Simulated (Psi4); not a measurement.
Property calculation, with input and output: BH3O2

- system: BH3O2, SMILES OBO
- method: HF/cc-pCVDZ, RHF (Psi4 1.11)

The geometry comes from this level: PBE0-D4/def2-TZVP.

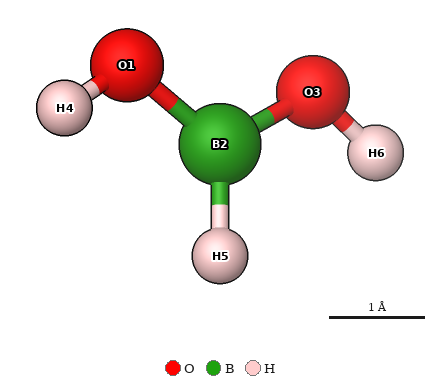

Fig. 1: The structure (ball-and-stick view, seen at a tilt; atoms are numbered from 1 in the order of the input).

### Input (input.inp)
```
memory 1600 MB

molecule geom {
  0 1
  O     -1.176200    -0.524500    -0.251800
  B      0.049500     0.028100    -0.072900
  O      0.580600    -0.053800     1.172500
  H     -1.494700    -0.433500    -1.150600
  H      0.637800     0.565600    -0.976100
  H      1.445200     0.354100     1.232800
  no_reorient
  no_com
}

set {
  basis cc-pCVDZ
  reference rhf
  scf_type cd
}

energy_value, wavefunction = energy("scf", return_wfn=True)
oeprop(wavefunction, "QUADRUPOLE", "MULLIKEN_CHARGES", "MAYER_INDICES", "LOWDIN_CHARGES", "WIBERG_LOWDIN_INDICES")
```

Run on 1 thread of Intel Xeon @ 2.50GHz (Skylake/Cascade Lake), 16 GiB of memory available, shared host.

Command:
```bash
psi4 -i input.inp -o input.out -n 1
```

### Output
```
Psi4 1.11 release

   => Loading Basis Set <=

    Name: CC-PCVDZ
    Role: ORBITAL
    Keyword: BASIS

         ---------------------------------------------------------
                                   SCF
                              RHF Reference
                        1 Threads,   1525 MiB Core
         ---------------------------------------------------------

  ==> Geometry <==

    Molecular point group: c1
    Full point group: C1

    Geometry (in Angstrom), charge = 0, multiplicity = 1:

       Center              X                  Y                   Z               Mass
    ------------   -----------------  -----------------  -----------------  -----------------
         O           -1.176200000000    -0.524500000000    -0.251800000000    15.994914619570
         B            0.049500000000     0.028100000000    -0.072900000000    11.009305360000
         O            0.580600000000    -0.053800000000     1.172500000000    15.994914619570
         H           -1.494700000000    -0.433500000000    -1.150600000000     1.007825032230
         H            0.637800000000     0.565600000000    -0.976100000000     1.007825032230
         H            1.445200000000     0.354100000000     1.232800000000     1.007825032230

  Running in c1 symmetry.

  Rotational constants: A =      1.19681  B =      0.33572  C =      0.26221 [cm^-1]
  Rotational constants: A =  35879.56630  B =  10064.48981  C =   7860.93870 [MHz]
  Nuclear repulsion =   66.705244531398947

  Charge       = 0
  Multiplicity = 1
  Electrons    = 24
  Nalpha       = 12
  Nbeta        = 12

  ==> Algorithm <==

  SCF Algorithm Type is CD.
  DIIS enabled.
  MOM disabled.
  Fractional occupation disabled.
  Guess Type is SAD.
  Energy threshold   = 1.00e-06
  Density threshold  = 1.00e-06
  Integral threshold = 1.00e-12

  ==> Primary Basis <==

  Basis Set: CC-PCVDZ
    Blend: CC-PCVDZ
    Number of shells: 33
    Number of basis functions: 69
    Number of Cartesian functions: 72
    Spherical Harmonics?: true
    Max angular momentum: 2

  ==> Integral Setup <==

  ==> CDJK: Cholesky-decomposed J/K Matrices <==

    J tasked:                     Yes
    K tasked:                     Yes
    wK tasked:                     No
    Integrals threads:              1
    Memory [MiB]:                1144
    Algorithm:                   Core
    Integral Cache:              NONE
    Schwarz Cutoff:             1E-12
    Cholesky tolerance:      1.00E-04
    No. Cholesky vectors:         333

  Minimum eigenvalue in the overlap matrix is 1.3640286596E-02.
  Reciprocal condition number of the overlap matrix is 3.1602395162E-03.
    Using symmetric orthogonalization.

  ==> Pre-Iterations <==

  SCF Guess: Superposition of Atomic Densities via on-the-fly atomic UHF (no occupation information).

   -------------------------
    Irrep   Nso     Nmo
   -------------------------
     A         69      69
   -------------------------
    Total      69      69
   -------------------------

  ==> Iterations <==

                        Total Energy        Delta E     RMS |[F,P]|

   @RHF iter SAD:  -175.28379186958310   -1.75284e+02   0.00000e+00
   @RHF iter   1:  -176.15644361417907   -8.72652e-01   7.84264e-03 DIIS/ADIIS
   @RHF iter   2:  -176.23550060923452   -7.90570e-02   4.87351e-03 DIIS/ADIIS
   @RHF iter   3:  -176.27241678278958   -3.69162e-02   4.62467e-04 DIIS/ADIIS
   @RHF iter   4:  -176.27312417013886   -7.07387e-04   9.71831e-05 DIIS
   @RHF iter   5:  -176.27316251069993   -3.83406e-05   2.57270e-05 DIIS
   @RHF iter   6:  -176.27316618900051   -3.67830e-06   5.68201e-06 DIIS
   @RHF iter   7:  -176.27316641235922   -2.23359e-07   1.55235e-06 DIIS
   @RHF iter   8:  -176.27316642621057   -1.38513e-08   2.98506e-07 DIIS
  Energy and wave function converged.

  ==> Post-Iterations <==

    Orbital Energies [Eh]
    ---------------------

    Doubly Occupied:

       1A    -20.565488     2A    -20.565474     3A     -7.649707
       4A     -1.380455     5A     -1.346175     6A     -0.786827
       7A     -0.669972     8A     -0.661087     9A     -0.583150
      10A     -0.564972    11A     -0.493003    12A     -0.479631

    Virtual:

      13A      0.183250    14A      0.191328    15A      0.206681
      16A      0.283813    17A      0.342675    18A      0.376195
      19A      0.457504    20A      0.482298    21A      0.680438
      22A      0.708797    23A      0.739662    24A      0.867521
      25A      0.923033    26A      0.931225    27A      1.055974
      28A      1.106364    29A      1.137070    30A      1.226406
      31A      1.237362    32A      1.313915    33A      1.399175
      34A      1.485025    35A      1.577809    36A      1.592485
      37A      1.600291    38A      1.631241    39A      1.658283
      40A      1.924024    41A      1.927971    42A      1.959450
      43A      2.099755    44A      2.305110    45A      2.442230
      46A      2.470593    47A      2.647725    48A      3.084744
      49A      3.250040    50A      3.301981    51A      3.362364
      52A      3.376424    53A      3.516876    54A      3.521142
      55A      3.660262    56A      4.037939    57A      4.153022
      58A     13.857911    59A     15.718181    60A     16.581815
      61A     16.805462    62A     34.506161    63A     34.536730
      64A     39.202163    65A     39.253903    66A     39.399245
      67A     39.451364    68A     39.825280    69A     39.872096

    Final Occupation by Irrep:
              A
    DOCC [    12 ]
    NA   [    12 ]
    NB   [    12 ]

  @RHF Final Energy:  -176.27316642621057

   => Energetics <=

    Nuclear Repulsion Energy =             66.7052445313989466
    One-Electron Energy =                -374.4649424562838362
    Two-Electron Energy =                 131.4865314986743385
    Total Energy =                       -176.2731664262105653

Computation Completed

Properties will be evaluated at   0.000000,   0.000000,   0.000000 [a0]

Properties computed using the SCF density matrix

 Multipole Moments:

 ------------------------------------------------------------------------------------
     Multipole            Electronic (a.u.)      Nuclear  (a.u.)        Total (a.u.)
 ------------------------------------------------------------------------------------

 L = 1.  Multiply by 2.5417464519 to convert [e a0] to [Debye]
 Dipole X            :          7.9066314           -7.4247339            0.4818975
 Dipole Y            :          7.9985834           -7.5583376            0.4402458
 Dipole Z            :        -12.2809422           11.5409354           -0.7400068
 Magnitude           :                                                    0.9867379

 ------------------------------------------------------------------------------------

	total time  =          2 seconds =       0.03 minutes

Properties will be evaluated at   0.000000,   0.000000,   0.000000 [a0]
OEProp: No title given, name of density matrix used for the following properties is 'SCF density'

 Multipole Moments:

 ------------------------------------------------------------------------------------
     Multipole            Electronic (a.u.)      Nuclear  (a.u.)        Total (a.u.)
 ------------------------------------------------------------------------------------

 L = 1.  Multiply by 2.5417464519 to convert [e a0] to [Debye]
 Dipole X            :          7.9066314           -7.4247339            0.4818975
 Dipole Y            :          7.9985834           -7.5583376            0.4402458
 Dipole Z            :        -12.2809422           11.5409354           -0.7400068
 Magnitude           :                                                    0.9867379

 L = 2.  Multiply by 1.3450342976 to convert [e a0^2] to [Debye ang]
 Quadrupole XX       :        -77.0399323           66.0865315          -10.9534009
 Quadrupole XY       :        -22.0604552           22.1864443            0.1259890
 Quadrupole XZ       :        -34.8737853           38.1254392            3.2516540
 Quadrupole YY       :        -23.6576780           10.2172378          -13.4404402
 Quadrupole YZ       :         -1.7558899            3.3028913            1.5470014
 Quadrupole ZZ       :        -67.5388187           54.7383365          -12.8004822
 Traceless XX        :        -20.9611226           22.4058295            1.4447069
 Traceless YY        :         32.4211317          -33.4634641           -1.0423325
 Traceless ZZ        :        -11.4600090           11.0576346           -0.4023744

 ------------------------------------------------------------------------------------
  Mulliken Charges: (a.u.)
   Center  Symbol    Alpha    Beta     Spin     Total
       1     O     4.10981  4.10981  0.00000 -0.21961
       2     B     2.37101  2.37101  0.00000  0.25798
       3     O     4.10984  4.10984  0.00000 -0.21968
       4     H     0.41415  0.41415  0.00000  0.17170
       5     H     0.58106  0.58106  0.00000 -0.16211
       6     H     0.41414  0.41414  0.00000  0.17172

   Total alpha = 12.00000, Total beta = 12.00000, Total charge = -0.00000

  Lowdin Charges: (a.u.)
   Center  Symbol    Alpha    Beta     Spin     Total
       1     O     3.95277  3.95277  0.00000  0.09447
       2     B     2.63645  2.63645  0.00000 -0.27289
       3     O     3.95278  3.95278  0.00000  0.09443
       4     H     0.45980  0.45980  0.00000  0.08040
       5     H     0.53841  0.53841  0.00000 -0.07681
       6     H     0.45980  0.45980  0.00000  0.08040

  Total alpha = 12.00000, Total beta = 12.00000, Total charge = -0.00000

  Mayer Bond Indices:

  Irrep: 1 Size: 6 x 6

                 1                   2                   3                   4                   5

    1     0.00000000000000     1.36839358152144     0.01218089010291     0.98030605919670    -0.01142456718347
    2     1.36839358152144     0.00000000000000     1.36835848151743     0.03546926023466     0.92904879712887
    3     0.01218089010291     1.36835848151743     0.00000000000000     0.00159095187627    -0.01141770475701
    4     0.98030605919670     0.03546926023466     0.00159095187627     0.00000000000000    -0.00364452385385
    5    -0.01142456718347     0.92904879712887    -0.01141770475701    -0.00364452385385     0.00000000000000
    6     0.00158986016623     0.03550660768063     0.98024553010477     0.00129987581910    -0.00363159486985

                 6

    1     0.00158986016623
    2     0.03550660768063
    3     0.98024553010477
    4     0.00129987581910
    5    -0.00363159486985
    6     0.00000000000000

  Atomic Valences:

 #  #
 Irrep: 1
      1:    2.351045823803807
      2:    3.736776728083033
      3:    2.350958148844368
      4:    1.015021623272873
      5:    0.898930406464694
      6:    1.015010278900879

  Wiberg Bond Indices using Orthogonal Lowdin Orbitals:

  Irrep: 1 Size: 6 x 6

                 1                   2                   3                   4                   5

    1     0.00000000000000     1.69166809194825     0.04211006373597     1.10229457143282     0.02648646582330
    2     1.69166809194825     0.00000000000000     1.69160362187755     0.12388285145058     0.96482715576565
    3     0.04211006373597     1.69160362187755     0.00000000000000     0.00714256193738     0.02648576199429
    4     1.10229457143282     0.12388285145058     0.00714256193738     0.00000000000000     0.00953220026220
    5     0.02648646582330     0.96482715576565     0.02648576199429     0.00953220026220     0.00000000000000
    6     0.00714210393282     0.12388631136903     1.10228997763087     0.00090816236859     0.00953245414677

                 6

    1     0.00714210393282
    2     0.12388631136903
    3     1.10228997763087
    4     0.00090816236859
    5     0.00953245414677
    6     0.00000000000000

  Atomic Valences:

 #  #
 Irrep: 1
      1:    2.869701296873165
      2:    4.595868032411049
      3:    2.869631987176061
      4:    1.243760347451574
      5:    1.036864037992214
      6:    1.243759009448078

    Psi4 run time: 0:00:02.23
```

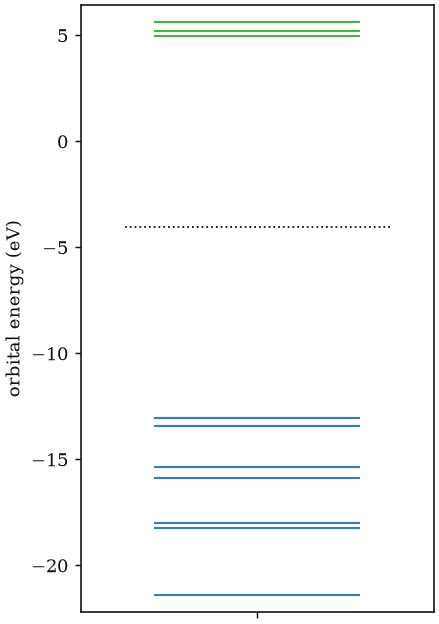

Fig. 2: Orbital energies near the frontier; the dotted line parts filled from empty levels, and levels within 0.02 eV of each other stand side by side. Highest filled −13.05 eV, lowest empty 4.99 eV, 18.04 eV apart.

### Key numbers

- outcome: converged
- total energy: −176.273166 hartree
- basis functions: 69
- HOMO: −13.05 eV
- LUMO: 4.99 eV
- dipole moment: 2.51 D
- wall time: 3.9 s
- peak memory: 0.23 GiB
